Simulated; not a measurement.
Input of the run:

```
crystal:
  lattice:
    - [5.888004, 0.025758, -0.030745]
    - [-2.921695, 5.093191, 0.072949]
    - [-2.963697, 1.747814, 5.244857]
  atoms:
    - { symbol: F, position: [0.427092, 0.982601, 0.191392] }
    - { symbol: F, position: [0.05432, 0.183561, 0.217592] }
    - { symbol: F, position: [0.786705, 0.621931, 0.22418] }
    - { symbol: Pb, position: [0.588703, 0.018143, 0.776331] }
    - { symbol: F, position: [0.938027, 0.816866, 0.788419] }
    - { symbol: F, position: [0.153958, 0.380938, 0.758922] }
    - { symbol: Cd, position: [0.015344, 0.028855, 0.001485] }
    - { symbol: Ti, position: [0.467047, 0.492935, 0.466228] }
kpoints:
  mp_grid: { grid: [4, 4, 4], shift: [0.0, 0.5, 0.5] }
magnetization:
  spin_polarized: true
scf:
  occupations: { method: fermi_dirac }
  lower_state_search: "off"
  max_iter: 200
hamiltonian:
  pseudopotentials: { kind: paw }
  xc: pbe
  hubbard:
    projectors: all-electron-ortho-atomic
    sites: [{ species: Ti, l: d, u_eff: 3.3 }]
    double_counting: amf
basis:
  ecutwfc: 420
  fft_grid_basis: typed
output:
  forces: true
  stress: true
  eigenvalues: true
  populations: true
  elf: true
  write_potential: true
  volumetric_format: npy
  dos:
    e_range: [-12, 8]
    de: 0.05
    projected: { site_lists: { Cd: [Cd], F: [F], Pb: [Pb], Ti: [Ti] } }
checkpoint:
  read: saved_state
```

Predict the main features of the density of states.

There is a gap; over the k points computed it is 0.45 eV. By projected weight, the top eV of the valence band is Pb 6p (45 %), Ti 3d (25 %) and F 2p (15 %); the bottom eV of the conduction band is Pb 6p (60 %) and Ti 3d (20 %). The two spin channels differ: the cell has a net moment of 1.0 μB, with spin up in the majority. Over the range shown, the centre of the Ti 3d weight lies 1.3 eV above the valence-band top, and about 25 % of the shell is filled.

The atoms aren't at rest in this cell (largest force 11.5 eV/Å), so the relaxed material can differ. Spin-orbit coupling is left out, which matters for Pb.

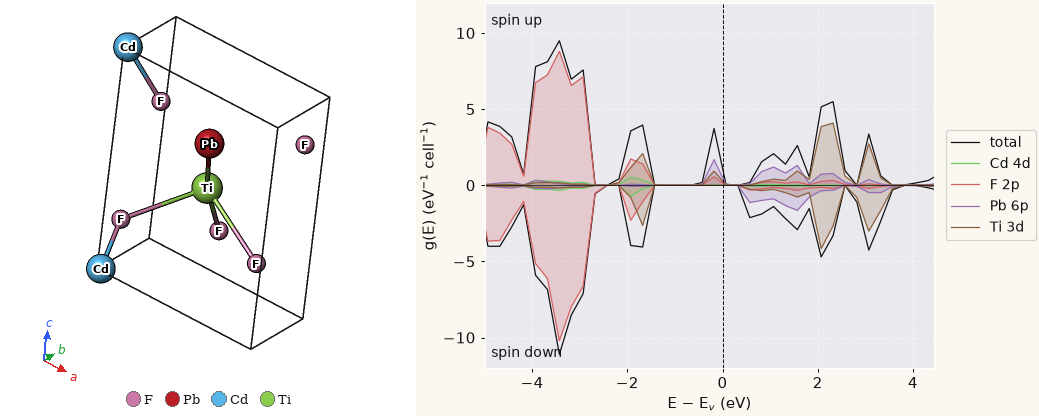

Density of states, beside the structure. Energies are counted from the top of the valence band. The partial curves are projected on Löwdin-orthogonalised atomic shells. Spin-down states are drawn negative.

The run behind this (8 atoms in its input) took 4.1 min of wall time on one thread (processor not recorded). The program was a development build.
